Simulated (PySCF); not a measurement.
## Excited-state calculation, with input and output: C$_{6}$H$_{8}$F$_{2}$

- system: C$_{6}$H$_{8}$F$_{2}$
- method: TDA B97-D/def2-SVPD, vertical, IEF-PCM benzene (non-equilibrium linear response), core orbitals frozen in the response (PySCF 2.14.0)

The geometry comes from this level: GFN2-xTB. It belongs to a series of runs on one base structure; here: solvent benzene; B97-D/def2-SVPD; 12 states, TDA; damp 0.2.

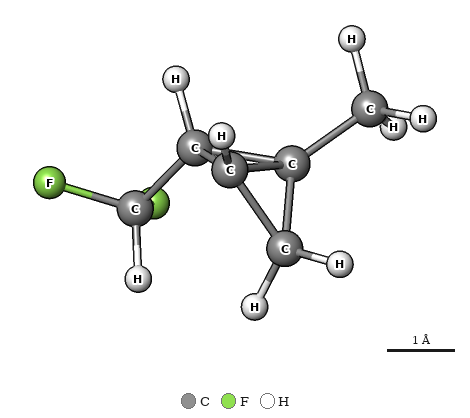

The structure (ball-and-stick view, seen at a tilt).

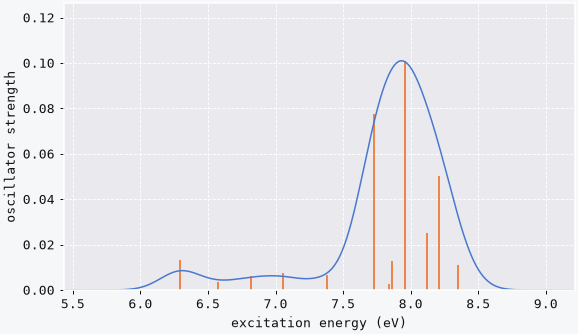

Computed excitations as sticks (degenerate states added up, dark ones marked on the axis), with a Gaussian envelope of 0.35 eV full width at half maximum, scaled to the tallest. Of the 12 states the lowest lies at 6.29 eV (f = 0.013); the strongest line is at 7.96 eV, or 156 nm (f = 0.101).

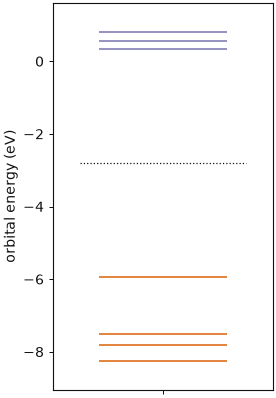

Orbital energies near the frontier; the dotted line parts filled from empty levels, and levels within 0.02 eV of each other stand side by side. Highest filled −5.95 eV, lowest empty 0.35 eV, 6.30 eV apart.

These pictures come from the run below.

Input
```
{"job": {"kind": "uv", "xc": "B97-D", "basis": "def2-SVPD", "solvent": "benzene", "nstates": 12, "ntriplets": 2, "tda": true, "scf": {"damp": 0.2}}, "charge": 0, "multiplicity": 1}
C     -1.699957     0.092713     1.176319
C     -0.615727     0.141112     0.162799
C     -0.644248     0.379339    -1.315264
C      0.262149     1.185509    -0.433384
C      0.872744     0.046603     0.329024
C      1.729191    -1.018407    -0.310766
F      1.520013    -2.223280     0.285906
F      3.043924    -0.734672    -0.114836
H     -2.547056     0.692903     0.848032
H     -2.038116    -0.932500     1.324287
H     -1.345523     0.477609     2.131446
H     -1.520671     0.887563    -1.699838
H     -0.244137    -0.345533    -2.011175
H      0.387415     2.240068    -0.318032
H      1.248079     0.276692     1.324463
H      1.584320    -1.156773    -1.390391
```

The first line tells a small driver script what to run in PySCF; the rest is the geometry in Å.

Launched with:
```bash
OMP_NUM_THREADS=1 python <driver script> task.json out
```

Log
```
damping 0.20 in the first 6 cycles
final grid: 133432 points
cycle   1  E = -432.3815314294  dE =  9.948e-01  |g| = 7.480e-01  |ddm| = 7.086e+00
cycle   2  E = -432.3591062912  dE =  2.243e-02  |g| = 8.638e-01  |ddm| = 1.968e+00
cycle   3  E = -432.3189611568  dE =  4.015e-02  |g| = 9.883e-01  |ddm| = 2.105e+00
cycle   4  E = -432.2076367392  dE =  1.113e-01  |g| = 1.291e+00  |ddm| = 2.525e+00
cycle   5  E = -432.0943778589  dE =  1.133e-01  |g| = 1.499e+00  |ddm| = 3.061e+00
cycle   6  E = -430.7257848925  dE =  1.369e+00  |g| = 3.191e+00  |ddm| = 5.476e+00
cycle   7  E = -428.8435194635  dE =  1.882e+00  |g| = 4.253e+00  |ddm| = 9.174e+00
cycle   8  E = -432.4394399469  dE = -3.596e+00  |g| = 4.738e-01  |ddm| = 6.902e+00
cycle   9  E = -432.4182419012  dE =  2.120e-02  |g| = 5.614e-01  |ddm| = 1.914e+00
cycle  10  E = -432.4931899164  dE = -7.495e-02  |g| = 6.062e-02  |ddm| = 1.026e+00
cycle  11  E = -432.4939009151  dE = -7.110e-04  |g| = 2.751e-02  |ddm| = 1.525e-01
cycle  12  E = -432.4940747186  dE = -1.738e-04  |g| = 5.533e-03  |ddm| = 5.530e-02
cycle  13  E = -432.4940800717  dE = -5.353e-06  |g| = 1.911e-03  |ddm| = 1.303e-02
cycle  14  E = -432.4940807100  dE = -6.383e-07  |g| = 4.662e-04  |ddm| = 4.332e-03
cycle  15  E = -432.4940807465  dE = -3.652e-08  |g| = 2.325e-04  |ddm| = 1.639e-03
cycle  16  E = -432.4940807589  dE = -1.241e-08  |g| = 5.800e-05  |ddm| = 6.433e-04
cycle  17  E = -432.4940807597  dE = -7.708e-10  |g| = 1.348e-05  |ddm| = 2.061e-04
converged SCF energy = -432.4940807597

Static polarisability (au): isotropic 79.645, principal 72.684 80.021 86.231

Singlet excitations
state   eV       nm        f      main configurations
  1   6.2949    197.0   0.01323   H->L 1.00
  2   6.5706    188.7   0.00339   H->L+1 0.92
  3   6.8163    181.9   0.00628   H->L+2 0.88
  4   7.0568    175.7   0.00748   H->L+3 0.89, H->L+4 0.10
  5   7.3787    168.0   0.00649   H->L+5 0.99
  6   7.7303    160.4   0.07765   H->L+4 0.48, H->L+6 0.27, H->L+7 0.10
  7   7.8390    158.2   0.00277   H->L+6 0.67, H->L+7 0.14, H->L+4 0.10
  8   7.8614    157.7   0.01289   H-1->L 0.94
  9   7.9578    155.8   0.10097   H->L+7 0.73, H->L+4 0.14
 10   8.1212    152.7   0.02516   H-1->L+1 0.94
 11   8.2062    151.1   0.05002   H-2->L 0.96
 12   8.3485    148.5   0.01109   H->L+8 0.51, H-1->L+2 0.46

Triplet excitations (Tamm-Dancoff, eV): 6.2926 6.3349
```

Summary

```json
{"quantity": "outcome", "value": "converged"}
{"quantity": "total energy", "value": "−432.494081 hartree"}
{"quantity": "HOMO", "value": "−5.95 eV"}
{"quantity": "LUMO", "value": "0.35 eV"}
{"quantity": "dipole moment", "value": "3.34 D"}
{"quantity": "mean polarisability", "value": "79.65 a.u."}
{"quantity": "lowest singlet excitation", "value": "6.29 eV"}
{"quantity": "hardware", "value": "1 CPU thread, shared host"}
{"quantity": "wall time", "value": "42 s"}
{"quantity": "peak memory", "value": "0.85 GiB"}
```

Settings noted for this run: solvent benzene; B97-D/def2-SVPD; 12 states, TDA; damp 0.2.

Hardware: one thread of Intel Xeon Platinum 8488C. The machine was shared with other jobs.
